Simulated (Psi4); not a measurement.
## Single-point calculation of SiN₂H₄ClF

SiN₂H₄ClF, computed with PBE/aug-cc-pVDZ, RKS (Psi4 1.11).

The geometry comes from this level: PBE0-D4/def2-TZVP.

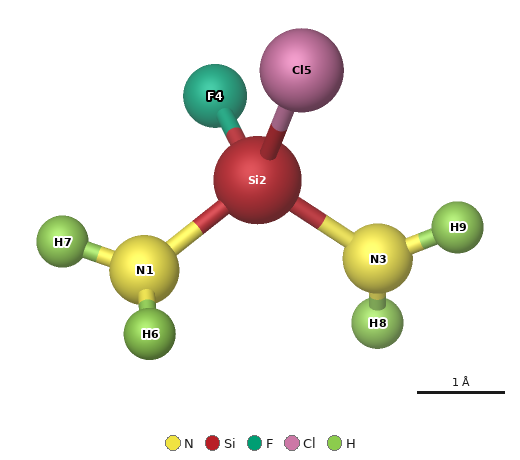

The input geometry (ball-and-stick view, seen at a tilt; atoms are numbered from 1 in the order of the input).

## Key numbers

- outcome: converged
- total energy: −961.095076 hartree
- basis functions: 159
- HOMO: −6.64 eV
- LUMO: −1.01 eV
- dipole moment: 2.48 D
- hardware: 1 thread of Intel Xeon (Sapphire Rapids), 16 GiB of memory available, shared host
- wall time: 14 s
- peak memory: 1.2 GiB

## Input (job.in)
```
memory 1600 MB

molecule geom {
  0 1
  N     -1.103400     0.512600    -0.802400
  Si     0.413700    -0.007900    -0.276100
  N      0.278200    -0.677900     1.262900
  F      0.921700    -0.982300    -1.429200
  Cl     1.890300     1.411100    -0.127000
  H     -1.655800     1.131700    -0.233100
  H     -1.287400     0.634500    -1.784500
  H     -0.423900    -1.367700     1.471900
  H      1.055000    -0.700400     1.900500
  units angstrom
  symmetry c1
}

set basis aug-cc-pVDZ
set scf_type df
set guess modhuckel

result, w = energy("pbe", return_wfn=True)
```

Command:
```bash
psi4 -n 1 job.in job.out
```

## What the program printed
```
Psi4 1.11 release

   => Loading Basis Set <=

    Name: AUG-CC-PVDZ
    Role: ORBITAL
    Keyword: BASIS

         ---------------------------------------------------------
                                   SCF
                              RKS Reference
                        1 Threads,   1525 MiB Core
         ---------------------------------------------------------

  ==> Geometry <==

    Molecular point group: c1
    Full point group: C1

    Geometry (in Angstrom), charge = 0, multiplicity = 1:

       Center              X                  Y                   Z               Mass
    ------------   -----------------  -----------------  -----------------  -----------------
         N           -1.816681391334     0.268328811417    -0.526003054007    14.003074004430
         SI          -0.299581391334    -0.252171188583     0.000296945993    27.976926534650
         N           -0.435081391334    -0.922171188583     1.539296945993    14.003074004430
         F            0.208418608666    -1.226571188583    -1.152803054007    18.998403162730
         CL           1.177018608666     1.166828811417     0.149396945993    34.968852682000
         H           -2.369081391334     0.887428811417     0.043296945993     1.007825032230
         H           -2.000681391334     0.390228811417    -1.508103054007     1.007825032230
         H           -1.137181391334    -1.611971188583     1.748296945993     1.007825032230
         H            0.341718608666    -0.944671188583     2.176896945993     1.007825032230

  Running in c1 symmetry.

  Rotational constants: A =      0.12753  B =      0.08096  C =      0.07653 [cm^-1]
  Rotational constants: A =   3823.16974  B =   2426.99127  C =   2294.39488 [MHz]
  Nuclear repulsion =  316.830902040375008

  Charge       = 0
  Multiplicity = 1
  Electrons    = 58
  Nalpha       = 29
  Nbeta        = 29

  ==> Algorithm <==

  SCF Algorithm Type is DF.
  DIIS enabled.
  MOM disabled.
  Fractional occupation disabled.
  Guess Type is MODHUCKEL.
  Energy threshold   = 1.00e-06
  Density threshold  = 1.00e-06
  Integral threshold = 1.00e-12

  ==> Primary Basis <==

  Basis Set: AUG-CC-PVDZ
    Blend: AUG-CC-PVDZ
    Number of shells: 69
    Number of basis functions: 159
    Number of Cartesian functions: 169
    Spherical Harmonics?: true
    Max angular momentum: 2

  ==> DFT Potential <==

   => LibXC <=

    Version 7.1.2

   => Composite Functional: PBE <=

    PBE GGA Exchange-Correlation Functional

    Deriv               =              1
    GGA                 =           TRUE
    Meta                =          FALSE

    Exchange Hybrid     =          FALSE
    MP2 Hybrid          =          FALSE

   => Exchange Functionals <=

    1.0000     XC_GGA_X_PBE

   => Correlation Functionals <=

    1.0000     XC_GGA_C_PBE

   => LibXC Density Thresholds  <==

    XC_GGA_C_PBE:  1.00E-12
    XC_GGA_X_PBE:  1.00E-15

   => Molecular Quadrature <=

    Radial Scheme          =       TREUTLER
    Pruning Scheme         =           NONE
    Nuclear Scheme         =       TREUTLER

    Blocking Scheme        =         OCTREE
    BS radius alpha        =              1
    Pruning alpha          =              1
    Radial Points          =             75
    Spherical Points       =            302
    Total Points           =         195340
    Total Blocks           =           1509
    Max Points             =            256
    Max Functions          =            159
    Weights Tolerance      =       1.00E-15

   => Loading Basis Set <=

    Name: (AUG-CC-PVDZ AUX)
    Role: JKFIT
    Keyword: DF_BASIS_SCF

  ==> Integral Setup <==

  DFHelper Memory: AOs need 0.128 GiB; user supplied 0.326 GiB.
  SCF_SUBTYPE=INCORE selected. In-core MEM_DF algorithm will be used.
  Using in-core AOs.

  ==> MemDFJK: Density-Fitted J/K Matrices <==

    J tasked:                   Yes
    K tasked:                    No
    wK tasked:                   No
    Memory [MiB]:               333
    Algorithm:                 Core
    Schwarz Cutoff:           1E-12
    Mask sparsity (%):       0.0000
    Fitting Condition:        1E-10

   => Auxiliary Basis Set <=

  Basis Set: (AUG-CC-PVDZ AUX)
    Blend: AUG-CC-PVDZ-JKFIT
    Number of shells: 212
    Number of basis functions: 642
    Number of Cartesian functions: 743
    Spherical Harmonics?: true
    Max angular momentum: 3

  Cached 100.0% of DFT collocation blocks in 0.792 [GiB].

  Minimum eigenvalue in the overlap matrix is 2.8384430823E-04.
  Reciprocal condition number of the overlap matrix is 2.7424838901E-05.
    Using symmetric orthogonalization.

  ==> Pre-Iterations <==

   -------------------------------------------------------
    Irrep   Nso     Nmo     Nalpha   Nbeta   Ndocc  Nsocc
   -------------------------------------------------------
     A        159     159      29      29      29       0
   -------------------------------------------------------
    Total     159     159      29      29      29       0
   -------------------------------------------------------

  ==> Iterations <==

                           Total Energy        Delta E     RMS |[F,P]|

   @DF-RKS iter   1:  -959.99785653018512   -9.59998e+02   1.23803e-02 DIIS/ADIIS
   @DF-RKS iter   2:  -960.32578331647255   -3.27927e-01   8.29287e-03 DIIS/ADIIS
   @DF-RKS iter   3:  -960.57597794859134   -2.50195e-01   7.04753e-03 DIIS/ADIIS
   @DF-RKS iter   4:  -961.07664797329733   -5.00670e-01   1.27895e-03 DIIS/ADIIS
   @DF-RKS iter   5:  -961.08855391759653   -1.19059e-02   7.13957e-04 DIIS/ADIIS
   @DF-RKS iter   6:  -961.09487757647241   -6.32366e-03   1.31484e-04 DIIS/ADIIS
   @DF-RKS iter   7:  -961.09505414982664   -1.76573e-04   4.49183e-05 DIIS
   @DF-RKS iter   8:  -961.09507389546525   -1.97456e-05   1.09550e-05 DIIS
   @DF-RKS iter   9:  -961.09507542064546   -1.52518e-06   3.76132e-06 DIIS
   @DF-RKS iter  10:  -961.09507557696929   -1.56324e-07   5.92289e-07 DIIS
  Energy and wave function converged.

  ==> Post-Iterations <==

   Electrons on quadrature grid:
      Ntotal   =   58.0000382163 ; deviation = 3.822e-05

    Orbital Energies [Eh]
    ---------------------

    Doubly Occupied:

       1A   -100.668138     2A    -65.514541     3A    -24.271307
       4A    -13.997170     5A    -13.996718     6A     -9.169076
       7A     -6.990578     8A     -6.984003     9A     -6.983783
      10A     -5.134913    11A     -3.548291    12A     -3.547062
      13A     -3.544936    14A     -1.089931    15A     -0.808877
      16A     -0.784535    17A     -0.746935    18A     -0.509208
      19A     -0.469413    20A     -0.465783    21A     -0.420675
      22A     -0.408875    23A     -0.392453    24A     -0.354893
      25A     -0.343344    26A     -0.293906    27A     -0.287163
      28A     -0.246725    29A     -0.243882

    Virtual:

      30A     -0.036996    31A     -0.009767    32A      0.009522
      33A      0.013624    34A      0.020598    35A      0.031802
      36A      0.042613    37A      0.047466    38A      0.061661
      39A      0.070171    40A      0.071758    41A      0.081532
      42A      0.083763    43A      0.090209    44A      0.107697
      45A      0.112647    46A      0.116506    47A      0.123145
      48A      0.128388    49A      0.129805    50A      0.138798
      51A      0.145521    52A      0.146176    53A      0.162539
      54A      0.172336    55A      0.194841    56A      0.204860
      57A      0.216636    58A      0.241909    59A      0.244773
      60A      0.255731    61A      0.264715    62A      0.288308
      63A      0.299378    64A      0.307832    65A      0.317533
      66A      0.327173    67A      0.350919    68A      0.353968
      69A      0.362966    70A      0.382709    71A      0.395229
      72A      0.396715    73A      0.403362    74A      0.420686
      75A      0.425578    76A      0.447223    77A      0.462684
      78A      0.468169    79A      0.474373    80A      0.480268
      81A      0.503955    82A      0.510392    83A      0.528124
      84A      0.543706    85A      0.561214    86A      0.576070
      87A      0.602156    88A      0.612474    89A      0.643284
      90A      0.649790    91A      0.675465    92A      0.677661
      93A      0.684648    94A      0.692691    95A      0.739698
      96A      0.772147    97A      0.794012    98A      0.810380
      99A      0.858866   100A      0.864246   101A      0.893690
     102A      0.901302   103A      0.936193   104A      0.965266
     105A      0.990676   106A      1.040050   107A      1.056845
     108A      1.083444   109A      1.136859   110A      1.149225
     111A      1.154757   112A      1.175366   113A      1.193607
     114A      1.211990   115A      1.250429   116A      1.253741
     117A      1.285076   118A      1.311343   119A      1.326196
     120A      1.360860   121A      1.440387   122A      1.469045
     123A      1.563542   124A      1.620167   125A      1.667108
     126A      1.693187   127A      1.723062   128A      1.731465
     129A      1.772754   130A      1.808947   131A      1.861467
     132A      1.886192   133A      1.916674   134A      1.928528
     135A      1.967282   136A      2.011573   137A      2.024393
     138A      2.033065   139A      2.042230   140A      2.085801
     141A      2.113193   142A      2.170173   143A      2.187755
     144A      2.353049   145A      2.356107   146A      2.378203
     147A      2.397262   148A      2.535561   149A      2.578915
     150A      2.760305   151A      2.880921   152A      2.918627
     153A      3.064104   154A      3.104111   155A      4.391782
     156A      4.407496   157A      4.494257   158A      4.506538
     159A      4.558682

    Final Occupation by Irrep:
              A
    DOCC [    29 ]
    NA   [    29 ]
    NB   [    29 ]

  @DF-RKS Final Energy:  -961.09507557696929

   => Energetics <=

    Nuclear Repulsion Energy =            316.8309020403750083
    One-Electron Energy =               -1958.5170065763832099
    Two-Electron Energy =                 755.1308330187780484
    DFT Exchange-Correlation Energy =     -74.5398040597390406
    Empirical Dispersion Energy =           0.0000000000000000
    VV10 Nonlocal Energy =                  0.0000000000000000
    Total Energy =                       -961.0950755769692933

Computation Completed

Properties will be evaluated at   0.000000,   0.000000,   0.000000 [a0]

Properties computed using the SCF density matrix

 Multipole Moments:

 ------------------------------------------------------------------------------------
     Multipole            Electronic (a.u.)      Nuclear  (a.u.)        Total (a.u.)
 ------------------------------------------------------------------------------------

 L = 1.  Multiply by 2.5417464519 to convert [e a0] to [Debye]
 Dipole X            :          5.2770555           -6.1163267           -0.8392712
 Dipole Y            :          1.0431964           -1.1136703           -0.0704739
 Dipole Z            :         -2.7613348            3.2543406            0.4930058
 Magnitude           :                                                    0.9759085

 ------------------------------------------------------------------------------------

	total time  =         12 seconds =       0.20 minutes

    Psi4 run time: 0:00:12.13
```

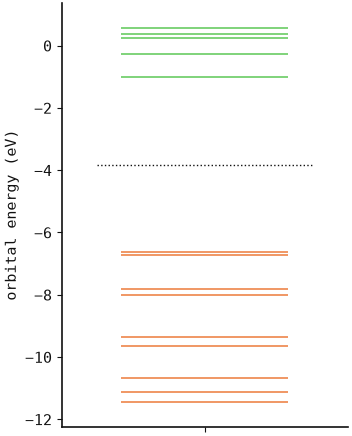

Orbital energies near the frontier; the dotted line parts filled from empty levels, and levels within 0.02 eV of each other stand side by side. Highest filled −6.64 eV, lowest empty −1.01 eV, 5.63 eV apart.
